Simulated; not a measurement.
# Simulated STM of ZrSi2N4, 3 layers, AA', part 2 of 4

What would an STM show on ZrSi2N4, 3 layers, AA' at several biases?

Plane-wave DFT, LDA, built-in PAW (the session's first sound run).

So far: Set-up; Relaxation.

### Step 2. Relaxation (continued)

Relaxation path:

| step | energy less that of the first step (eV) | largest force component (eV/Å) | volume (Å³) |
| --- | --- | --- | --- |
| 1 | 0.0000 | 3.4729 | 654.17 |
| 2 | -3.6375 | 0.8625 | 668.34 |
| 3 | -4.1333 | 0.9437 | 690.56 |
| 4 | -4.1986 | 0.2805 | 692.88 |
| 5 | -4.2268 | 0.1502 | 692.53 |
| 6 | -4.2599 | 0.1856 | 692.37 |
| 7 | -4.2963 | 0.2186 | 692.57 |
| 8 | -4.3309 | 0.2258 | 692.87 |
| 9 | -4.3571 | 0.0608 | 693.82 |
| 10 | -4.3591 | 0.0439 | 694.64 |
| 11 | -4.3597 | 0.0659 | 694.95 |
| 12 | -4.3607 | 0.0374 | 694.42 |
| 13 | -4.3606 | 0.0012 | 694.64 |
| 14* | -4.4354 | 0.0019 | 694.64 |
| 15 | -4.4345 | 0.0093 | 696.03 |
| 16 | -4.4344 | 0.0025 | 696.14 |
| 17* | -4.4364 | 0.0025 | 696.14 |

Relaxation steps marked * repeat the geometry before them on a plane-wave basis chosen anew for their cell, so energy and pressure can jump there.

The run keeps the 12 symmetry operations that it works with, so distortions that break them were not tested.

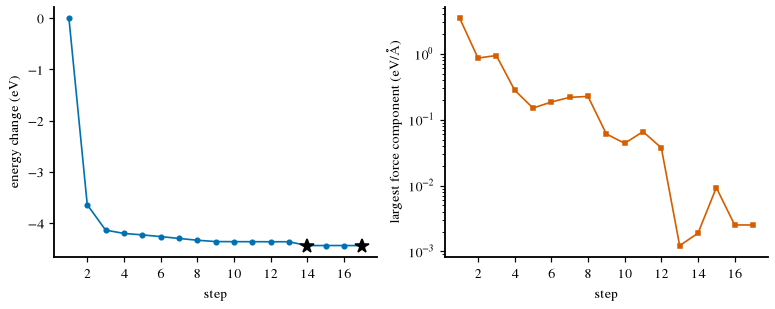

Energy and largest force along the relaxation. Stars mark steps on a basis chosen anew.

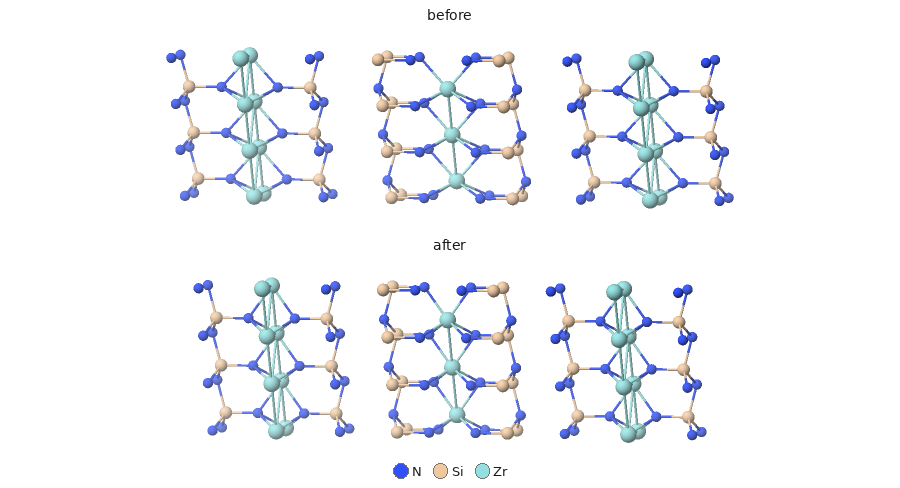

Before and after, at one scale. Bonds to atoms that aren't drawn are left out.

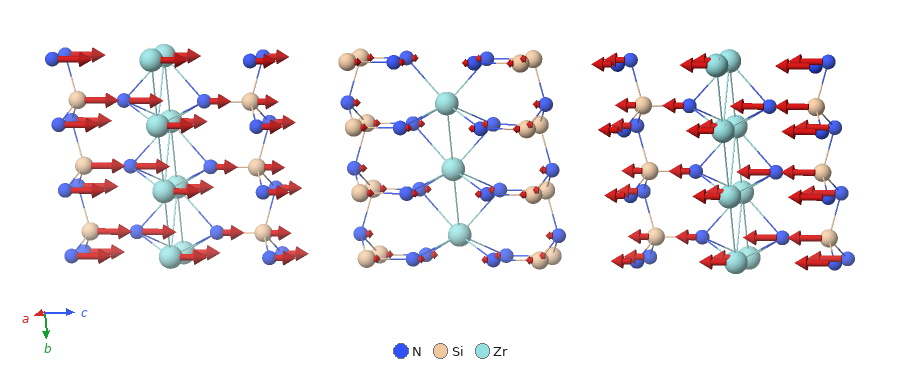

Displacements in the relaxation, scaled, measured against the changing cell; the longest in the cell stands for 1.48 Å. Bonds to atoms that aren't drawn are left out. 1×3×1 cells are drawn. Some periodic images of atoms are drawn too.

| cell as run | before | after | change |
| --- | --- | --- | --- |
| a (Å) | 2.920 | 3.012 | +3.2 % |
| b (Å) | 2.920 | 3.012 | +3.2 % |

The atoms that moved most (Å, along periodic axes as changes of fractional coordinates times the final cell, across vacuum about the mean position):

| atom | dx | dy | dz | length |
| --- | --- | --- | --- | --- |
| N21 | 0.000 | 0.000 | -1.480 | 1.480 |
| N1 | 0.000 | 0.000 | 1.480 | 1.480 |
| Si20 | 0.000 | 0.000 | -1.471 | 1.471 |
| Si2 | 0.000 | 0.000 | 1.471 | 1.471 |
| N19 | 0.000 | 0.000 | -1.445 | 1.445 |
| N3 | 0.000 | 0.000 | 1.445 | 1.445 |
| Zr18 | 0.000 | 0.000 | -1.182 | 1.182 |
| Zr4 | 0.000 | 0.000 | 1.182 | 1.182 |

Final coordinates:

```xyz
21
Lattice="3.0122 0.0000 0.0000 -1.5061 2.6086 0.0000 0.0000 0.0000 88.5925" Properties=species:S:1:pos:R:3
N     0.0000    0.0000   31.3799
Si    0.0000    1.7391   31.8402
N     0.0000    1.7391   33.5647
Zr    0.0000    0.0000   34.8137
N     0.0000    1.7391   36.0632
Si    0.0000    1.7391   37.7867
N     0.0000    0.0000   38.2386
N     0.0000    1.7391   40.8712
Si    0.0000    0.0000   41.3231
N     0.0000    0.0000   43.0468
Zr    0.0000    1.7391   44.2962
N     0.0000    0.0000   45.5457
Si    0.0000    0.0000   47.2693
N     0.0000    1.7391   47.7213
N     0.0000    0.0000   50.3538
Si    0.0000    1.7391   50.8058
N     0.0000    1.7391   52.5293
Zr    0.0000    0.0000   53.7788
N     0.0000    1.7391   55.0278
Si    0.0000    1.7391   56.7523
N     0.0000    0.0000   57.2125
```

The lattice constant a goes from 2.920 to 3.012 Å.

### Step 3. Band densities for the images

This step: plane-wave DFT, LDA, built-in PAW; Tersoff-Hamann images.

In the Tersoff-Hamann model the current follows the density of the states between the Fermi level and the bias, at the tip's place. That density is a faint tail, so the mesh is dense, empty bands are added and converged tightly, and narrow windows give the spectrum.

The cell differs from the one that the last finished run ended in (c 88.592 → 42.833 Å).

Contents of input.yaml:

```yaml
crystal:
  lattice:
    - [3.0122095481, 0.0, 0.0]
    - [-1.506104774, 2.6086499901, 0.0]
    - [0.0, 0.0, 42.8325957776]
  atoms:
    - { symbol: "N", position: [0.0, 0.0, 0.1984469969] }
    - { symbol: Si, position: [0.3333333333, 0.6666666667, 0.2091916027] }
    - { symbol: "N", position: [0.3333333333, 0.6666666667, 0.249453597] }
    - { symbol: Zr, position: [0.0, 0.0, 0.2786135673] }
    - { symbol: "N", position: [0.3333333333, 0.6666666667, 0.3077851948] }
    - { symbol: Si, position: [0.3333333333, 0.6666666667, 0.3480239346] }
    - { symbol: "N", position: [0.0, 0.0, 0.3585754318] }
    - { symbol: "N", position: [0.3333333333, 0.6666666667, 0.4200366651] }
    - { symbol: Si, position: [0.0, 0.0, 0.430588143] }
    - { symbol: "N", position: [0.0, 0.0, 0.4708288597] }
    - { symbol: Zr, position: [0.3333333333, 0.6666666667, 0.5] }
    - { symbol: "N", position: [0.0, 0.0, 0.5291711403] }
    - { symbol: Si, position: [0.0, 0.0, 0.569411857] }
    - { symbol: "N", position: [0.3333333333, 0.6666666667, 0.5799633349] }
    - { symbol: "N", position: [0.0, 0.0, 0.6414245682] }
    - { symbol: Si, position: [0.3333333333, 0.6666666667, 0.6519760654] }
    - { symbol: "N", position: [0.3333333333, 0.6666666667, 0.6922148052] }
    - { symbol: Zr, position: [0.0, 0.0, 0.7213864327] }
    - { symbol: "N", position: [0.3333333333, 0.6666666667, 0.750546403] }
    - { symbol: Si, position: [0.3333333333, 0.6666666667, 0.7908083973] }
    - { symbol: "N", position: [0.0, 0.0, 0.8015530031] }
kpoints:
  mp_grid: { grid: [24, 24, 1] }
hamiltonian:
  xc: lda
scf:
  occupations: { method: fermi_dirac, width: 0.05 }
  convergence: { dr2_threshold: 1.0e-09 }
  n_extra_bands: 31
efield:
  axis: 3
  dipole_correction: true
  ramp_position: 0.97
  ramp_width: 0.06
output:
  band_densities:
    - { e_range: [-0.8, 0] }
    - { e_range: [-2.0, 0] }
    - { e_range: [-3.0, 0] }
    - { e_range: [0, 0.8] }
    - { e_range: [0, 2.0] }
    - { e_range: [0, 3.0] }
    - { e_range: [-3.0, -2.8] }
    - { e_range: [-2.8, -2.6] }
    - { e_range: [-2.6, -2.4] }
    - { e_range: [-2.4, -2.2] }
    - { e_range: [-2.2, -2.0] }
    - { e_range: [-2.0, -1.8] }
    - { e_range: [-1.8, -1.6] }
    - { e_range: [-1.6, -1.4] }
    - { e_range: [-1.4, -1.2] }
    - { e_range: [-1.2, -1.0] }
    - { e_range: [-1.0, -0.8] }
    - { e_range: [-0.8, -0.6] }
    - { e_range: [-0.6, -0.4] }
    - { e_range: [-0.4, -0.2] }
    - { e_range: [-0.2, 0.0] }
    - { e_range: [0.0, 0.2] }
    - { e_range: [0.2, 0.4] }
    - { e_range: [0.4, 0.6] }
    - { e_range: [0.6, 0.8] }
    - { e_range: [0.8, 1.0] }
    - { e_range: [1.0, 1.2] }
    - { e_range: [1.2, 1.4] }
    - { e_range: [1.4, 1.6] }
    - { e_range: [1.6, 1.8] }
    - { e_range: [1.8, 2.0] }
    - { e_range: [2.0, 2.2] }
    - { e_range: [2.2, 2.4] }
    - { e_range: [2.4, 2.6] }
    - { e_range: [2.6, 2.8] }
    - { e_range: [2.8, 3.0] }
  band_residual_tolerance: 0.0001
  dos: { projected: true, e_range: [-5, 4] }
  write_potential: true
  write_density: true
  volumetric_format: npy
```

The run is started by

```console
$ dft run input.yaml --threads 4 --pin off --max-ram 12288MiB --backend cpu --events-out ev --progress --plain --runs-dir out
```

Numbers of over 12 decimals in the logs are rounded to 6 here.

What it wrote:

```text
[...]
Crystal: 21 atoms, lattice volume = 336.570 Å³
Basis set: ecut = 420 eV, 6347 PW (Γ)
Bands: 91, of which v1, the nominal top of the filled ones, is band 60 counted from 1 (59 counted from 0)
Symmetry: 6 space group operations
k-points: 61 of 576 (time reversal used)
[...]
SCF iter   1: F=—  HF=-20394.884918 eV  |F-HF|=—  |Δ(HF+E_count)|=         —  Δρ=8.10e-3  dr2=2.96e-1  ethr=1.77e-3  p=-0.000 e·Å  D=-4.11e-14 V/Å  ΔV_dip=0.00 eV  dr2_dipole=7.66e-7  V_vac-E_F(+/−)=5.14/5.14 eV  ⟨swp⟩=7.7  Hψ=28414  notcnv=0  defer=1074
efield: sawtooth ramp at fractional position 0.9700 (set: `efield.ramp_position`, or a place that a band, a saddle search or an elastic batch's reference lends), width 0.0600; the density the first Hamiltonian is built on has a dipole p = -0.000 e·Å; the dipole correction subtracts the counter field D = -4.11e-14 V/Å, which shifts the + side's vacuum level by +0.00 eV against the − side's; the planar-averaged density in the ramp window peaks in size at 3.1e-5 e/Å³
[...]
SCF iter   2: F=—  HF=-20394.812437 eV  |F-HF|=—  |Δ(HF+E_count)|=   7.25e-2  Δρ=3.71e-3  dr2=4.90e-2  ethr=2.46e-4  p=0.000 e·Å  D=1.31e-4 V/Å  ΔV_dip=-0.01 eV  dr2_dipole=1.54e-6  V_vac-E_F(+/−)=5.40/5.41 eV  ⟨swp⟩=2.7  Hψ=9483  notcnv=0  defer=1264
[...]
SCF iter  13: F=-20394.803660 eV  HF=-20394.803660 eV  |F-HF|=4.22e-10  |Δ(HF+E_count)|=  9.09e-11  Δρ=2.22e-7  dr2=4.73e-10  ethr=1.00e-12  p=-0.000 e·Å  D=-1.91e-8 V/Å  ΔV_dip=0.00 eV  dr2_dipole=9.41e-14  V_vac-E_F(+/−)=5.86/5.86 eV  ⟨swp⟩=2.0  Hψ=8651  notcnv=0
SCF 1 converged in 13 iterations: F = -20394.803660 eV  dr2 = 4.73e-10
[...]
SCF converged after 13 iterations
Free energy (F): -20394.803660 eV
[...]
Internal energy: -20394.803657 eV  (E = F + TS)
E sigma→0 (E₀):  -20394.803658 eV
Entropy (-TS):   -0.000003 eV (-0.000 meV/atom)
Fermi energy:    5.435504 eV
Dipole field:    D = 0.000000 V/Å  (p = 0.000001 e·Å, saw-weighted, corrected)
Work function:   Φ+ = 5.8650 eV   Φ− = 5.8649 eV
Levels:          The Fermi level and band energies are counted from a zero that moves with the ramp; work functions are not
[...]
--- Band table (eV; the first three rows and the last of 61) ---
  k-point 0: bands = [... 56 lower, 3.7756, 3.7756, 4.0920, 4.4601, 6.9940, 7.0323, 7.0761, 8.9855, ... 27 higher]
  k-point 1: bands = [... 56 lower, 3.7609, 3.8164, 4.1141, 4.4595, 7.0117, 7.0446, 7.0799, 9.0635, ... 27 higher]
  k-point 2: bands = [... 56 lower, 3.7386, 3.8784, 4.1450, 4.4451, 7.0094, 7.0278, 7.0417, 8.9956, ... 27 higher]
  k-point 60: bands = [... 56 lower, 4.0530, 4.8178, 4.8790, 4.8818, 6.6916, 6.7019, 6.7078, 9.5249, ... 27 higher]
--- Band densities, each state counted as filled ---
  window                                       electrons  max residual (eV)  cut levels
  e_range: [-0.8, 0]                            0.583333             2.1e-6           0
  e_range: [-2, 0]                             13.145833             2.1e-6           0
  e_range: [-3, 0]                             24.909722             2.1e-6           0
  e_range: [0, 0.8]                             2.510417             3.3e-5           0
  e_range: [0, 2]                               6.000000             3.4e-5           0
  e_range: [0, 3]                               6.645833             3.4e-5           0
  e_range: [-3, -2.8]                           2.364583             1.7e-6           0
  e_range: [-2.8, -2.6]                         2.416667             1.7e-6           0
  e_range: [-2.6, -2.4]                         2.065972             1.7e-6           0
  e_range: [-2.4, -2.2]                         2.531250             1.8e-6           0
  e_range: [-2.2, -2]                           2.385417             1.9e-6           0
  e_range: [-2, -1.8]                           2.128472             1.7e-6           0
  e_range: [-1.8, -1.6]                         3.479167             1.8e-6           0
  e_range: [-1.6, -1.4]                         2.652778             1.9e-6           0
  e_range: [-1.4, -1.2]                         2.569444             1.9e-6           0
  e_range: [-1.2, -1]                           1.083333             1.8e-6           0
  e_range: [-1, -0.8]                           0.649306             2.0e-6           0
  e_range: [-0.8, -0.6]                         0.465278             2.0e-6           0
  e_range: [-0.6, -0.4]                         0.118056             2.1e-6           0
  e_range: [-0.4, -0.2]                         0.000000                  -           0
  e_range: [-0.2, 0]                            0.000000                  -           0
  e_range: [0, 0.2]                             0.000000                  -           0
  e_range: [0.2, 0.4]                           0.000000                  -           0
  e_range: [0.4, 0.6]                           0.000000                  -           0
  e_range: [0.6, 0.8]                           2.510417             3.3e-5           0
  e_range: [0.8, 1]                             1.937500             3.1e-5           0
  e_range: [1, 1.2]                             0.770833             3.4e-5           0
  e_range: [1.2, 1.4]                           0.395833             2.8e-5           0
  e_range: [1.4, 1.6]                           0.277778             2.9e-5           0
  e_range: [1.6, 1.8]                           0.107639             2.9e-5           0
  e_range: [1.8, 2]                             0.000000                  -           0
  e_range: [2, 2.2]                             0.000000                  -           0
  e_range: [2.2, 2.4]                           0.000000                  -           0
  e_range: [2.4, 2.6]                           0.000000                  -           0
  e_range: [2.6, 2.8]                           0.093750             2.6e-5           0
  e_range: [2.8, 3]                             0.552083             3.3e-5           0
```

Run time: 94 s. Hardware: 4 threads of Arm Neoverse V2, shared host; peak memory 2.3 GiB; 6.2 min of CPU time.

Numbers from this step:

- dipole along the normal: 5.56e-7 e·Å
- decay constant at -0.8 V: 1.787 Å⁻¹
- decay constant at -2 V: 1.570 Å⁻¹
- decay constant at -3 V: 1.550 Å⁻¹
- decay constant at +0.8 V: 1.388 Å⁻¹
- decay constant at +2 V: 1.259 Å⁻¹
- decay constant at +3 V: 1.294 Å⁻¹

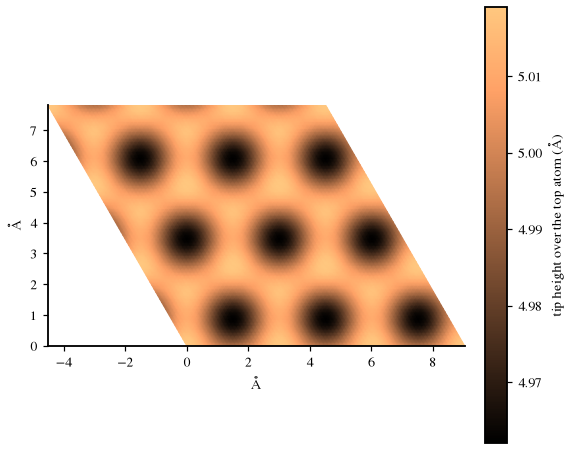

Tip height over the top atom over a1 and a2. Constant current at the density 2.567e-08 e/Å^3, sample bias +0.8 V. The cell is repeated, with its origin at the lower left corner.

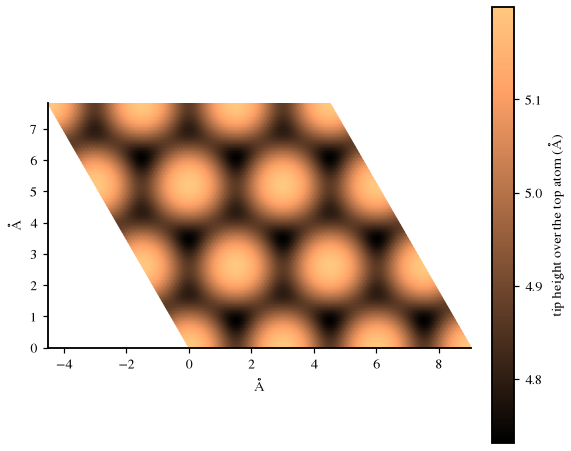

Tip height over the top atom over a1 and a2. Constant current at the density 1.401e-09 e/Å^3, sample bias -0.8 V. The cell is repeated, with its origin at the lower left corner.

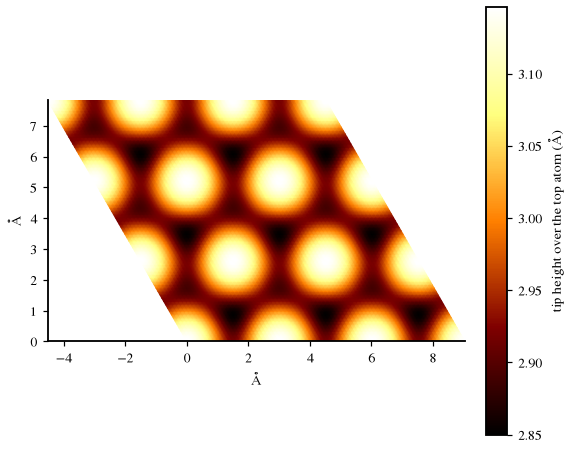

Tip height over the top atom over a1 and a2. Constant current at the density 5.960e-05 e/Å^3, sample bias -2 V. The cell is repeated, with its origin at the lower left corner.

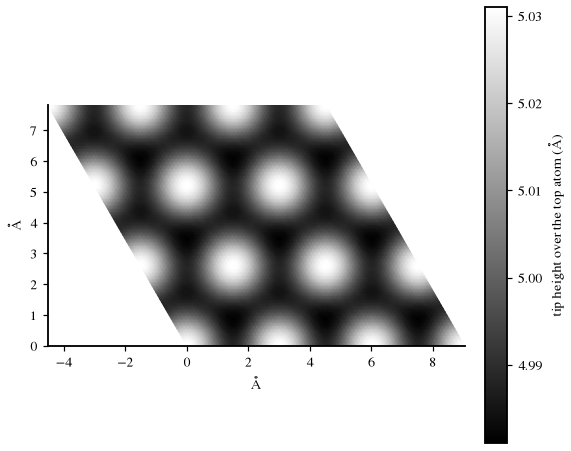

Tip height over the top atom over a1 and a2. Constant current at the density 2.375e-07 e/Å^3, sample bias -3 V. The cell is repeated, with its origin at the lower left corner.

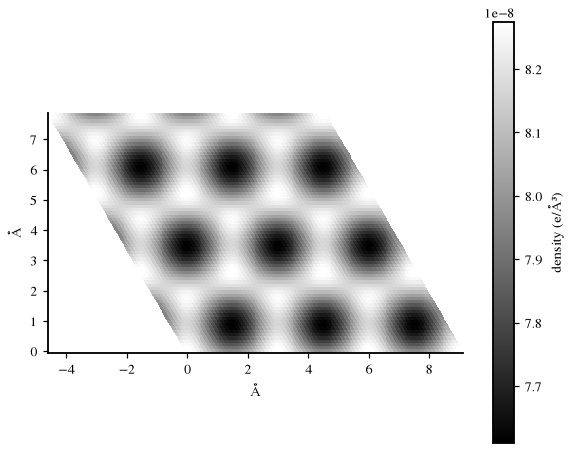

Density over a1 and a2. Constant height 5 Å over the top atom, sample bias +2 V. The cell is repeated, with its origin at the lower left corner.

The local density of states 4 A over the top atom by energy, zero at the Fermi level of the run, which the smearing sets inside the gap; values in e/(Å³ eV):

| energy (eV) | mean over the cell | over N (atom 21) | over Si (atom 20) |
| --- | --- | --- | --- |
| -2.90 | 1.2e-6 | 1.3e-6 | 1.1e-6 |
| -2.50 | 8.5e-7 | 1.1e-6 | 7.4e-7 |
| -2.10 | 5.4e-6 | 5.9e-6 | 5.1e-6 |
| -1.50 | 2.5e-6 | 3.4e-6 | 2.2e-6 |
| -1.10 | 1.0e-6 | 1.4e-6 | 8.9e-7 |
| -0.70 | 2.0e-7 | 4.4e-7 | 9.3e-8 |
| -0.30 | 0 | 0 | 0 |
| -0.10 | 0 | 0 | 0 |
| 0.30 | 0 | 0 | 0 |
| 0.70 | 2.1e-6 | 2.3e-6 | 2.2e-6 |
| 1.10 | 1.9e-7 | 2.2e-7 | 1.9e-7 |
| 1.50 | 7.8e-7 | 7.7e-7 | 7.9e-7 |
| 2.10 | 0 | 0 | 0 |
| 2.50 | 0 | 0 | 0 |
| 2.90 | 1.3e-6 | 7.9e-7 | 2.6e-6 |

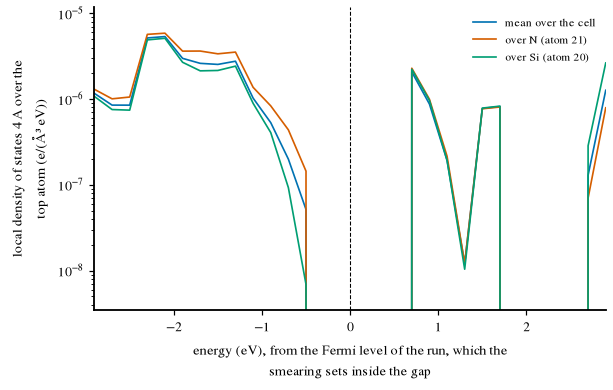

Local density of states 4 A over the top atom, plotted against energy.

States from 0 to 0.8 eV. Table of planar mean of the window's density by height over the top atom:

| height over the top atom (Å) | planar mean of the window's density (e/Å³) |
| --- | --- |
| 1.50 | 3.2e-4 |
| 1.75 | 1.7e-4 |
| 2.00 | 9.3e-5 |
| 2.25 | 4.9e-5 |
| 2.50 | 2.5e-5 |
| 2.75 | 1.3e-5 |
| 3.00 | 6.6e-6 |
| 3.25 | 3.3e-6 |
| 3.50 | 1.7e-6 |
| 3.75 | 8.3e-7 |
| 4.00 | 4.2e-7 |
| 4.25 | 2.1e-7 |
| 4.50 | 1.0e-7 |
| 4.75 | 5.1e-8 |
| 5.00 | 2.6e-8 |
| 5.25 | 1.3e-8 |
| 5.50 | 6.4e-9 |
| 5.75 | 3.2e-9 |
| 6.00 | 1.6e-9 |
| 6.25 | 8.0e-10 |
| 6.50 | 4.0e-10 |
| 6.75 | 2.0e-10 |
| 7.00 | 1.0e-10 |

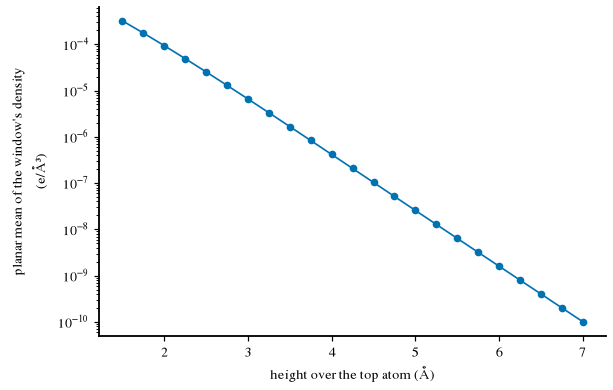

Planar mean of the window's density, plotted against height over the top atom.

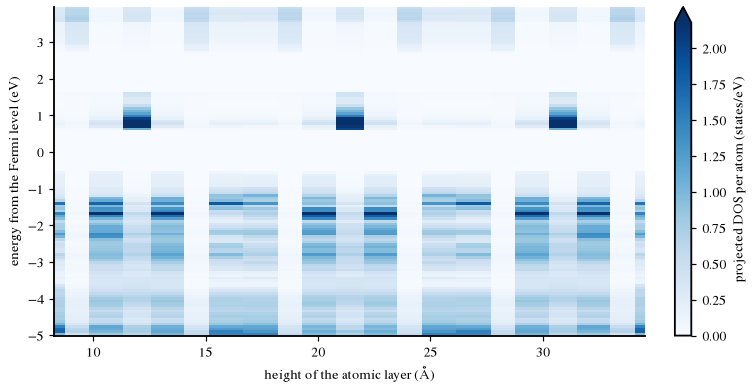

Projected DOS per atom over height of the atomic layer and energy from the Fermi level. Layers: N Si N Zr N Si N N Si N Zr N Si N N Si N Zr N Si N from below.

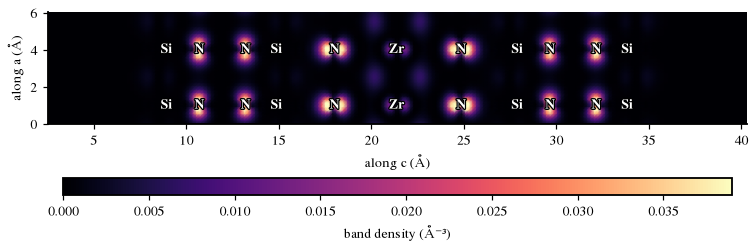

Band density in the ca plane at fractional y = 0.667, with atoms of Si and N and Zr within 0.2 Å of it. The far vacuum is left out of the map.

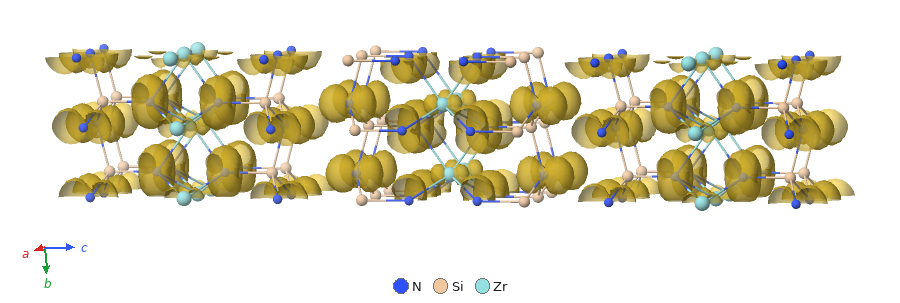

Surface of band density = 0.0047 Å⁻³, which holds about 70 % of the integral of its size. 2×2×1 cells are drawn. Bonds to atoms that aren't drawn are left out.

[end of part 2 of 4]

[Logs are printed without paths, hosts, clocks, repeated set-up lines and the standing remarks that a program may print on its own settings, such as how far it seeks lower states.]

[Hosts, paths, dates, database ids (printed as entryN), source tags and the programs' standing remarks are cut or masked in the printed files.]
